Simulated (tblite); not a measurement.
## Geometry relaxation, with input and output: C₆H₉FN

- system: C₆H₉FN, multiplicity 2
- method: GFN2-xTB geometry optimisation, gas phase (tblite 0.8.0)

It belongs to a series of runs on one base structure; here: H added to N.

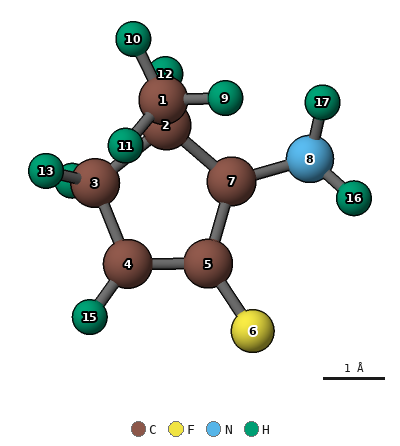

Fig. 1: The input geometry (ball-and-stick view, seen at a tilt; atoms are numbered from 1 in the order of the input). Bond lengths as drawn: C–C 1.34 to 1.54 Å, C–F 1.36 Å, C–H 1.07 to 1.14 Å, C–N 1.37 Å and H–N 1.02 to 1.04 Å.

The input
```
{"job": {"kind": "relax", "xc": "GFN2-xTB", "basis": "xTB"}, "charge": 0, "multiplicity": 2}
C     -1.043400     1.299000     0.395800
C     -0.530200     0.306900    -0.617800
C     -1.083100    -1.056700    -0.169900
C     -0.040400    -1.636500     0.694000
C      1.130100    -1.011500     0.514200
F      2.255500    -1.364400     1.189900
C      0.898300     0.012600    -0.495800
N      1.898400     0.816600    -0.987700
H     -0.243600     2.037200     0.646800
H     -1.960000     1.825800    -0.017300
H     -1.343200     0.714200     1.311400
H     -0.816800     0.594100    -1.611700
H     -2.023400    -0.953100     0.417000
H     -1.237600    -1.724500    -1.033300
H     -0.225200    -2.471900     1.403300
H      2.782600     0.839900    -0.477700
H      1.575000     1.784300    -1.171000
```

The first line tells a small driver script what to run in tblite; the rest is the geometry in Å.

Machine: 1 CPU thread, shared host.

Launched with:
```bash
OMP_NUM_THREADS=1 python <driver script> task.json out
```

Output
```
step      E/eV     max force
  0    -680.43337    3.334
  1    -680.75508    1.152
  2    -680.84072    0.739
  3    -680.90843    0.687
  4    -680.95732    0.510
  5    -680.98453    0.360
  6    -681.00379    0.538
  7    -681.02132    0.417
  8    -681.03007    0.173
  9    -681.03388    0.150
 10    -681.03716    0.172
 11    -681.04213    0.226
 12    -681.04926    0.222
 13    -681.05717    0.212
 14    -681.06315    0.163
 15    -681.06724    0.162
 16    -681.07094    0.150
 17    -681.07470    0.154
 18    -681.07865    0.146
 19    -681.08256    0.154
 20    -681.08653    0.147
 21    -681.09082    0.146
 22    -681.09518    0.139
 23    -681.09905    0.131
 24    -681.10263    0.140
 25    -681.10684    0.166
 26    -681.11252    0.212
 27    -681.11979    0.260
 28    -681.12802    0.273
 29    -681.13701    0.244
 30    -681.14447    0.203
 31    -681.14457    0.455
 32    -681.15143    0.153
 33    -681.15457    0.124
 34    -681.16030    0.100
 35    -681.16291    0.091
 36    -681.16453    0.086
 37    -681.16544    0.085
 38    -681.16637    0.089
 39    -681.16754    0.086
 40    -681.16864    0.071
 41    -681.16929    0.058
 42    -681.16982    0.060
 43    -681.17054    0.074
 44    -681.17170    0.081
 45    -681.17276    0.063
 46    -681.17353    0.061
 47    -681.17416    0.059
 48    -681.17487    0.060
 49    -681.17557    0.060
 50    -681.17605    0.036
 51    -681.17629    0.030
 52    -681.17646    0.029
 53    -681.17665    0.038
 54    -681.17686    0.043
 55    -681.17705    0.032
 56    -681.17724    0.036
 57    -681.17744    0.036
 58    -681.17765    0.032
 59    -681.17788    0.037
 60    -681.17813    0.041
 61    -681.17839    0.046
 62    -681.17863    0.036
 63    -681.17881    0.028
 64    -681.17896    0.028
 65    -681.17912    0.030
 66    -681.17928    0.027
 67    -681.17941    0.024
 68    -681.17952    0.025
 69    -681.17965    0.029
 70    -681.17982    0.025
 71    -681.17998    0.027
 72    -681.18012    0.023
 73    -681.18022    0.023
 74    -681.18034    0.024
 75    -681.18051    0.027
 76    -681.18070    0.038
 77    -681.18090    0.043
 78    -681.18108    0.035
 79    -681.18128    0.030
 80    -681.18151    0.029
 81    -681.18167    0.030
 82    -681.18174    0.017
 83    -681.18178    0.014
 84    -681.18182    0.013
 85    -681.18186    0.009
```

Trajectory as extended XYZ (Å, eV, eV/Å), 13 of the 86 frames kept, from step=0 to step=85
```
17
Properties=species:S:1:pos:R:3:forces:R:3 step=0 energy=-680.43337
C    -1.0434    1.2990    0.3958   -0.6570   1.1570   0.8340
C    -0.5302    0.3069   -0.6178   -0.4760  -1.3960   0.2140
C    -1.0831   -1.0567   -0.1699   -1.4410  -0.5310  -0.2680
C    -0.0404   -1.6365    0.6940   -0.5350  -1.8340   1.5960
C     1.1301   -1.0115    0.5142   -0.3410   1.0860  -1.2300
F     2.2555   -1.3644    1.1899   -0.0630   0.5330  -0.6810
C     0.8983    0.0126   -0.4958    2.6510  -0.6220   1.9240
N     1.8984    0.8166   -0.9877    0.1710   1.5610  -0.2400
H    -0.2436    2.0372    0.6468   -0.8890  -0.3650  -0.0380
H    -1.9600    1.8258   -0.0173    1.1200  -0.4680   0.6780
H    -1.3432    0.7142    1.3114    0.4420   1.1300  -0.7090
H    -0.8168    0.5941   -1.6117   -0.1180   0.0590  -0.5750
H    -2.0234   -0.9531    0.4170    0.2790  -0.2140  -0.7430
H    -1.2376   -1.7245   -1.0333   -0.2500   0.1290   0.1650
H    -0.2252   -2.4719    1.4033    0.1360   0.8070  -0.7420
H     2.7826    0.8399   -0.4777   -0.3450  -0.2810  -0.1270
H     1.5750    1.7843   -1.1710    0.3160  -0.7500  -0.0600
17
Properties=species:S:1:pos:R:3:forces:R:3 step=7 energy=-681.02132
C    -1.0349    1.3125    0.3983   -0.2040   0.2800   0.2330
C    -0.5281    0.2486   -0.5891   -0.1160  -0.0100   0.1630
C    -1.1270   -1.1126   -0.1795   -0.0260  -0.1170   0.1110
C    -0.0705   -1.6893    0.7201    0.0510   0.0260  -0.0950
C     1.0998   -1.0064    0.4941   -0.0290  -0.0190   0.0970
F     2.2851   -1.2982    1.0845   -0.0020  -0.0450  -0.0800
C     0.9421    0.0670   -0.3714    0.1510  -0.2260   0.0620
N     1.9090    0.8597   -0.9475   -0.0040   0.0910   0.1350
H    -0.2858    2.0656    0.6410    0.0370  -0.0140  -0.2000
H    -1.9139    1.8242    0.0154   -0.0480  -0.0140  -0.0350
H    -1.3078    0.8322    1.3369    0.0700   0.0620  -0.0160
H    -0.7745    0.5365   -1.6067   -0.0080   0.0290  -0.1830
H    -2.0876   -0.9920    0.3295    0.0550  -0.0430  -0.0780
H    -1.3016   -1.7611   -1.0497    0.0890   0.0690   0.0710
H    -0.2206   -2.4973    1.4093    0.0280  -0.0040  -0.1190
H     2.8150    0.8360   -0.4937   -0.1360  -0.0090  -0.0530
H     1.5943    1.7868   -1.2015    0.0930  -0.0570  -0.0130
17
Properties=species:S:1:pos:R:3:forces:R:3 step=14 energy=-681.06315
C    -1.0609    1.3527    0.3909    0.0170   0.0960   0.0730
C    -0.5461    0.2507   -0.5536   -0.0650   0.0810   0.0260
C    -1.1270   -1.1191   -0.1548   -0.0130  -0.0150  -0.0780
C    -0.0649   -1.7131    0.7177    0.0080   0.0160   0.0960
C     1.1004   -1.0204    0.5114    0.0170   0.0050  -0.1030
F     2.3079   -1.3432    1.0343   -0.0150  -0.0430   0.0310
C     0.9274    0.0680   -0.3287    0.0050   0.0860   0.0020
N     1.8876    0.8778   -0.8815    0.0460  -0.0430  -0.0690
H    -0.2911    2.1089    0.5211   -0.0560   0.1520  -0.0190
H    -1.9638    1.8369    0.0233    0.0330  -0.1160  -0.0540
H    -1.2728    0.9285    1.3701    0.0490   0.0180  -0.0230
H    -0.7644    0.5243   -1.5878   -0.0380  -0.0220  -0.0270
H    -2.1068   -1.0385    0.3189    0.0770   0.0160   0.0630
H    -1.2494   -1.7433   -1.0445   -0.0730  -0.0700  -0.0880
H    -0.2053   -2.5577    1.3555    0.0100  -0.1230   0.0250
H     2.8090    0.8129   -0.4815    0.0300   0.0320   0.0470
H     1.6133    1.7866   -1.2206   -0.0340  -0.0730   0.0980
17
Properties=species:S:1:pos:R:3:forces:R:3 step=21 energy=-681.09082
C    -1.0655    1.3973    0.3800    0.0040  -0.0820  -0.0480
C    -0.5459    0.2614   -0.5304   -0.0320   0.0380  -0.0010
C    -1.1207   -1.1220   -0.1443   -0.0750   0.1060  -0.0190
C    -0.0647   -1.7305    0.7209    0.0740  -0.0580  -0.0480
C     1.0998   -1.0468    0.5031    0.0830   0.0860  -0.0410
F     2.3056   -1.3924    1.0075    0.1080  -0.0340   0.0620
C     0.9270    0.0700   -0.2992   -0.0280   0.0230  -0.0930
N     1.8969    0.8554   -0.8735    0.0230   0.0480   0.0130
H    -0.3468    2.2187    0.4226   -0.0990  -0.0960  -0.0470
H    -2.0094    1.7928    0.0075    0.0170  -0.0830   0.0650
H    -1.2111    1.0201    1.3912    0.0390   0.0590  -0.0660
H    -0.7787    0.5183   -1.5697    0.1060  -0.0240   0.0470
H    -2.0876   -1.0598    0.3478   -0.1110   0.0780   0.0410
H    -1.2447   -1.7339   -1.0468   -0.0780   0.0260   0.0210
H    -0.1780   -2.6235    1.2951   -0.0500  -0.0860   0.0560
H     2.8074    0.8152   -0.4417    0.0140  -0.0040   0.0190
H     1.6095    1.7717   -1.1802    0.0040   0.0020   0.0370
17
Properties=species:S:1:pos:R:3:forces:R:3 step=28 energy=-681.12802
C    -1.0832    1.4208    0.3416    0.0380  -0.1350  -0.1190
C    -0.5259    0.2613   -0.5084    0.0920  -0.0120  -0.0870
C    -1.1335   -1.1078   -0.1046    0.0530   0.1530  -0.1490
C    -0.0407   -1.7828    0.6770   -0.1490   0.0620  -0.0710
C     1.1284   -1.0923    0.4739   -0.1340   0.0190   0.0740
F     2.3334   -1.4535    0.9831   -0.0770  -0.0020  -0.1150
C     0.9501    0.0594   -0.2813   -0.0910  -0.0120   0.0950
N     1.9231    0.8618   -0.8382   -0.1180  -0.0110   0.1790
H    -0.4877    2.3225    0.2104   -0.0180  -0.0120  -0.0480
H    -2.1051    1.6339    0.0360    0.0010   0.0190   0.0440
H    -1.0814    1.1633    1.3965    0.0520  -0.0640   0.0180
H    -0.7164    0.5010   -1.5625   -0.0340  -0.0620   0.0740
H    -2.0835   -0.9955    0.4320    0.2670  -0.0410   0.0400
H    -1.3488   -1.6808   -1.0174   -0.0310  -0.0420   0.1200
H    -0.1658   -2.7080    1.2065    0.0440   0.1010  -0.0130
H     2.8161    0.8184   -0.3669    0.0020   0.0520  -0.0720
H     1.6138    1.7903   -1.0876    0.1030  -0.0120   0.0310
17
Properties=species:S:1:pos:R:3:forces:R:3 step=35 energy=-681.16291
C    -1.0914    1.4143    0.3007   -0.0150   0.0480   0.0050
C    -0.5091    0.2588   -0.5231    0.0250  -0.0200  -0.0100
C    -1.1377   -1.0891   -0.0998    0.0170  -0.0180   0.0290
C    -0.0422   -1.8070    0.6309   -0.0380   0.0390   0.0020
C     1.1243   -1.1051    0.4679   -0.0160  -0.0720  -0.0100
F     2.3305   -1.5000    0.9458   -0.0340   0.0250  -0.0220
C     0.9557    0.0682   -0.2509    0.0170  -0.0450   0.0100
N     1.9320    0.8866   -0.7691   -0.0190   0.0040   0.0330
H    -0.5982    2.3561    0.0606   -0.0270  -0.0420   0.0110
H    -2.1527    1.5147    0.0794    0.0330   0.0510   0.0490
H    -0.9704    1.2191    1.3660    0.0090   0.0100  -0.0880
H    -0.6764    0.4788   -1.5814   -0.0430  -0.0390  -0.0380
H    -2.0213   -0.9307    0.5257    0.0530  -0.0640  -0.0360
H    -1.4559   -1.6626   -0.9789   -0.0060   0.0040   0.0730
H    -0.1685   -2.7334    1.1568    0.0150   0.0630  -0.0440
H     2.8376    0.8250   -0.3291   -0.0040  -0.0080   0.0170
H     1.6367    1.8182   -1.0114    0.0330   0.0620   0.0200
17
Properties=species:S:1:pos:R:3:forces:R:3 step=42 energy=-681.16982
C    -1.0961    1.4276    0.2730    0.0120  -0.0080   0.0070
C    -0.5089    0.2568   -0.5268   -0.0060  -0.0310  -0.0060
C    -1.1400   -1.0854   -0.0850   -0.0160  -0.0300   0.0120
C    -0.0392   -1.8169    0.6168   -0.0090  -0.0090  -0.0300
C     1.1287   -1.1212    0.4485   -0.0310   0.0070   0.0340
F     2.3333   -1.5249    0.9224   -0.0130   0.0370  -0.0460
C     0.9570    0.0676   -0.2454   -0.0060  -0.0080  -0.0070
N     1.9368    0.9031   -0.7287   -0.0010  -0.0080  -0.0130
H    -0.6583    2.3787   -0.0224    0.0420  -0.0160  -0.0370
H    -2.1706    1.4858    0.1148    0.0080   0.0090  -0.0130
H    -0.9087    1.2755    1.3326   -0.0040   0.0090   0.0390
H    -0.6749    0.4466   -1.5916   -0.0220   0.0010  -0.0210
H    -2.0051   -0.9305    0.5641    0.0200   0.0300   0.0210
H    -1.4967   -1.6575   -0.9481    0.0230  -0.0050  -0.0130
H    -0.1643   -2.7561    1.1165    0.0230   0.0180   0.0030
H     2.8425    0.8193   -0.2932   -0.0110  -0.0120   0.0260
H     1.6575    1.8433   -0.9573   -0.0100   0.0150   0.0450
17
Properties=species:S:1:pos:R:3:forces:R:3 step=50 energy=-681.17605
C    -1.0899    1.4345    0.2502    0.0130  -0.0020  -0.0230
C    -0.5197    0.2463   -0.5361   -0.0260  -0.0180   0.0000
C    -1.1451   -1.0917   -0.0731   -0.0270  -0.0140   0.0000
C    -0.0334   -1.8312    0.6008    0.0110   0.0110   0.0040
C     1.1260   -1.1247    0.4300    0.0190   0.0060  -0.0270
F     2.3418   -1.5153    0.8820    0.0190  -0.0190   0.0120
C     0.9469    0.0645   -0.2602   -0.0140   0.0000  -0.0110
N     1.9339    0.9147   -0.7051   -0.0150   0.0150   0.0220
H    -0.6592    2.3700   -0.0991    0.0000   0.0320  -0.0070
H    -2.1697    1.4873    0.1279    0.0270   0.0090  -0.0220
H    -0.8644    1.3239    1.3082   -0.0100  -0.0150   0.0140
H    -0.7030    0.4181   -1.6024    0.0220   0.0120   0.0150
H    -1.9893   -0.9230    0.5993    0.0000  -0.0020   0.0210
H    -1.5268   -1.6633   -0.9250   -0.0080  -0.0030  -0.0070
H    -0.1452   -2.7720    1.0993   -0.0020   0.0010   0.0040
H     2.8240    0.7999   -0.2425    0.0050   0.0130  -0.0170
H     1.6660    1.8741   -0.8641   -0.0150  -0.0230   0.0200
17
Properties=species:S:1:pos:R:3:forces:R:3 step=57 energy=-681.17744
C    -1.0830    1.4364    0.2430   -0.0170   0.0030  -0.0130
C    -0.5218    0.2415   -0.5394   -0.0100   0.0090   0.0060
C    -1.1481   -1.0949   -0.0695   -0.0010   0.0070  -0.0050
C    -0.0313   -1.8341    0.5975    0.0080  -0.0080   0.0030
C     1.1286   -1.1298    0.4217    0.0010   0.0170  -0.0090
F     2.3462   -1.5163    0.8736    0.0010  -0.0260   0.0010
C     0.9447    0.0591   -0.2659   -0.0020   0.0190  -0.0010
N     1.9261    0.9226   -0.6942    0.0060   0.0140  -0.0240
H    -0.6467    2.3704   -0.1065    0.0180  -0.0100   0.0150
H    -2.1607    1.4996    0.1130   -0.0050  -0.0020  -0.0050
H    -0.8649    1.3214    1.3024   -0.0090   0.0130  -0.0010
H    -0.7046    0.4172   -1.6052    0.0100  -0.0320   0.0120
H    -1.9857   -0.9262    0.6121    0.0130   0.0120  -0.0030
H    -1.5380   -1.6672   -0.9177   -0.0020   0.0080   0.0040
H    -0.1409   -2.7702    1.1038   -0.0130  -0.0290   0.0070
H     2.8202    0.7998   -0.2423    0.0040   0.0230  -0.0040
H     1.6529    1.8828   -0.8363   -0.0030  -0.0170   0.0170
17
Properties=species:S:1:pos:R:3:forces:R:3 step=64 energy=-681.17896
C    -1.0816    1.4397    0.2294    0.0060   0.0040   0.0110
C    -0.5204    0.2360   -0.5390    0.0130   0.0240   0.0070
C    -1.1480   -1.0956   -0.0604    0.0000   0.0220  -0.0060
C    -0.0277   -1.8426    0.5901   -0.0030  -0.0020   0.0060
C     1.1326   -1.1384    0.4125    0.0030  -0.0020   0.0020
F     2.3486   -1.5375    0.8574    0.0130   0.0060  -0.0080
C     0.9470    0.0569   -0.2639    0.0050  -0.0040   0.0080
N     1.9188    0.9350   -0.6875    0.0060  -0.0080   0.0010
H    -0.6305    2.3683   -0.1169   -0.0180  -0.0190  -0.0080
H    -2.1581    1.5103    0.0909    0.0190   0.0060  -0.0130
H    -0.8722    1.3298    1.2916   -0.0220   0.0010  -0.0040
H    -0.6974    0.3964   -1.6080   -0.0030   0.0000   0.0080
H    -1.9721   -0.9191    0.6345   -0.0130   0.0070   0.0140
H    -1.5566   -1.6627   -0.9022   -0.0090  -0.0100  -0.0040
H    -0.1412   -2.7766    1.1008    0.0110  -0.0170  -0.0110
H     2.8188    0.8159   -0.2461   -0.0020  -0.0070   0.0060
H     1.6331    1.8963   -0.7932   -0.0060   0.0010  -0.0090
17
Properties=species:S:1:pos:R:3:forces:R:3 step=71 energy=-681.17998
C    -1.0842    1.4488    0.2156   -0.0010  -0.0080  -0.0040
C    -0.5165    0.2353   -0.5294    0.0050  -0.0100  -0.0160
C    -1.1487   -1.0920   -0.0455    0.0080  -0.0090   0.0100
C    -0.0243   -1.8527    0.5837    0.0070  -0.0030  -0.0140
C     1.1372   -1.1498    0.4047    0.0060  -0.0100   0.0030
F     2.3563   -1.5597    0.8318    0.0000   0.0090  -0.0030
C     0.9502    0.0553   -0.2532   -0.0040   0.0000   0.0170
N     1.9176    0.9412   -0.6713   -0.0060  -0.0130   0.0110
H    -0.6441    2.3719   -0.1562    0.0080   0.0080   0.0170
H    -2.1600    1.5068    0.0728   -0.0200   0.0070  -0.0020
H    -0.8763    1.3637    1.2800   -0.0100   0.0100  -0.0030
H    -0.6876    0.3820   -1.6007   -0.0070   0.0080  -0.0250
H    -1.9597   -0.9082    0.6637    0.0040  -0.0050   0.0120
H    -1.5776   -1.6533   -0.8818   -0.0030   0.0050   0.0130
H    -0.1313   -2.8009    1.0701    0.0000   0.0110  -0.0080
H     2.8195    0.8220   -0.2337   -0.0030  -0.0050   0.0050
H     1.6225    1.9014   -0.7605    0.0160   0.0060  -0.0120
17
Properties=species:S:1:pos:R:3:forces:R:3 step=78 energy=-681.18108
C    -1.0923    1.4559    0.2002    0.0010   0.0000   0.0030
C    -0.5160    0.2346   -0.5266    0.0050  -0.0150   0.0210
C    -1.1477   -1.0897   -0.0307    0.0080  -0.0150   0.0080
C    -0.0167   -1.8655    0.5686    0.0020   0.0020  -0.0050
C     1.1431   -1.1593    0.3946   -0.0060   0.0110   0.0100
F     2.3667   -1.5693    0.8093   -0.0190  -0.0020  -0.0060
C     0.9494    0.0560   -0.2420    0.0100   0.0080  -0.0150
N     1.9178    0.9429   -0.6541    0.0070   0.0090  -0.0030
H    -0.6434    2.3751   -0.1707   -0.0080   0.0080  -0.0130
H    -2.1665    1.5139    0.0426   -0.0010   0.0110  -0.0150
H    -0.9019    1.3871    1.2691    0.0040  -0.0320  -0.0010
H    -0.6801    0.3715   -1.6023   -0.0030  -0.0160   0.0310
H    -1.9349   -0.8987    0.7040    0.0060  -0.0060  -0.0060
H    -1.6065   -1.6462   -0.8536   -0.0140   0.0150   0.0000
H    -0.1212   -2.8213    1.0403   -0.0030   0.0080  -0.0050
H     2.8195    0.8222   -0.2168   -0.0010  -0.0120   0.0080
H     1.6238    1.9030   -0.7418    0.0110   0.0260  -0.0120
17
Properties=species:S:1:pos:R:3:forces:R:3 step=85 energy=-681.18186
C    -1.0983    1.4599    0.1868   -0.0040   0.0050  -0.0040
C    -0.5156    0.2321   -0.5219   -0.0050   0.0010   0.0020
C    -1.1471   -1.0885   -0.0165   -0.0080   0.0050  -0.0010
C    -0.0101   -1.8752    0.5541   -0.0030   0.0010   0.0030
C     1.1469   -1.1636    0.3860   -0.0020   0.0020  -0.0010
F     2.3718   -1.5788    0.7896    0.0060  -0.0020   0.0020
C     0.9502    0.0591   -0.2358    0.0010   0.0020  -0.0050
N     1.9192    0.9493   -0.6398    0.0040   0.0060  -0.0020
H    -0.6424    2.3753   -0.1855    0.0040   0.0030   0.0020
H    -2.1699    1.5227    0.0120    0.0040  -0.0080  -0.0010
H    -0.9228    1.3945    1.2584   -0.0010  -0.0040  -0.0010
H    -0.6769    0.3543   -1.5992   -0.0020  -0.0040   0.0050
H    -1.9120   -0.8922    0.7399   -0.0040   0.0010   0.0040
H    -1.6367   -1.6343   -0.8281    0.0000  -0.0010  -0.0060
H    -0.1126   -2.8357    1.0159    0.0060  -0.0040   0.0010
H     2.8191    0.8213   -0.2011    0.0040  -0.0010   0.0000
H     1.6304    1.9117   -0.7248    0.0010  -0.0020   0.0010
```

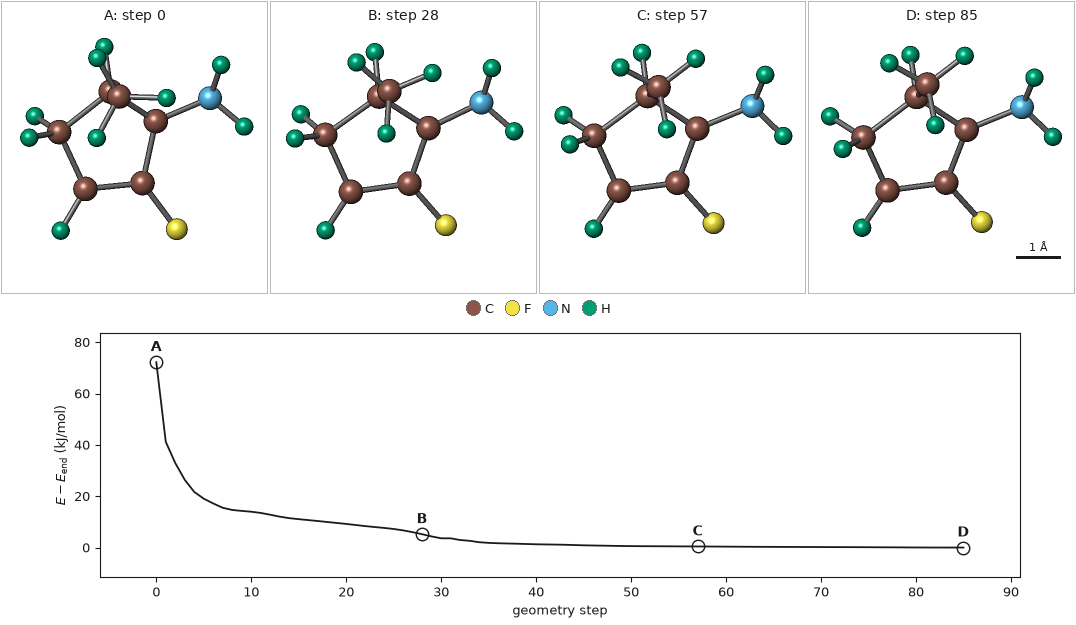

Fig. 2: Frames of the relaxation (ball-and-stick view, seen at a tilt) above the curves, on which the letters mark them (steps are counted from 0).

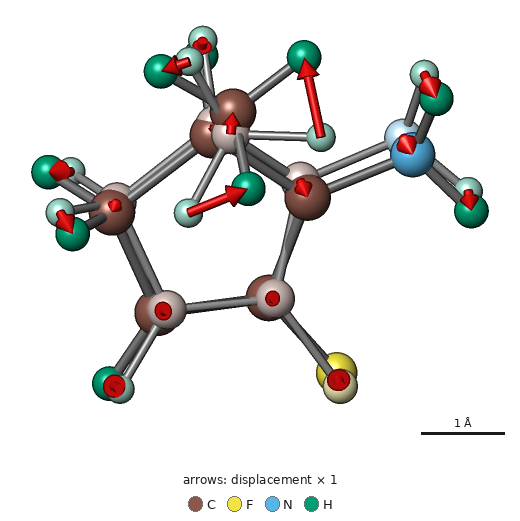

Fig. 3: Start (faint) and end (solid) with the displacements as red arrows, at true length (ball-and-stick view, seen at a tilt). The two geometries are laid on each other by the best rigid fit. The atom that moves furthest after the best rigid fit is H9 (0.99 Å). Largest moves by element: H 0.99 Å, F 0.46 Å, N 0.37 Å, C 0.27 Å. Among the contacts that change: C5–C7 1.457 → 1.386 Å, C1–H10 1.135 → 1.088 Å, C4–H15 1.111 → 1.071 Å, C2–C7 1.464 → 1.503 Å. Among the angles that change: F6–C5–C7 131.2° → 122.2°, C4–C5–C7 106.4° → 113.2°, C1–C2–C3 105.4° → 112.2°. The energy falls by 72.2 kJ/mol in 85 geometry steps. The largest force component goes from 2.7 to 0.008 eV/Å. (Atoms are counted from 1 in the order of the input.)

Key numbers

```csv
quantity,value
outcome,converged
total energy,−681.1819 eV
peak memory,0.18 GiB
```

Cost: the GFN2-xTB geometry optimisation behind this (17 atoms in its input) took 0.39 s of wall time on one thread of Arm Neoverse V2. The machine was shared with other jobs.
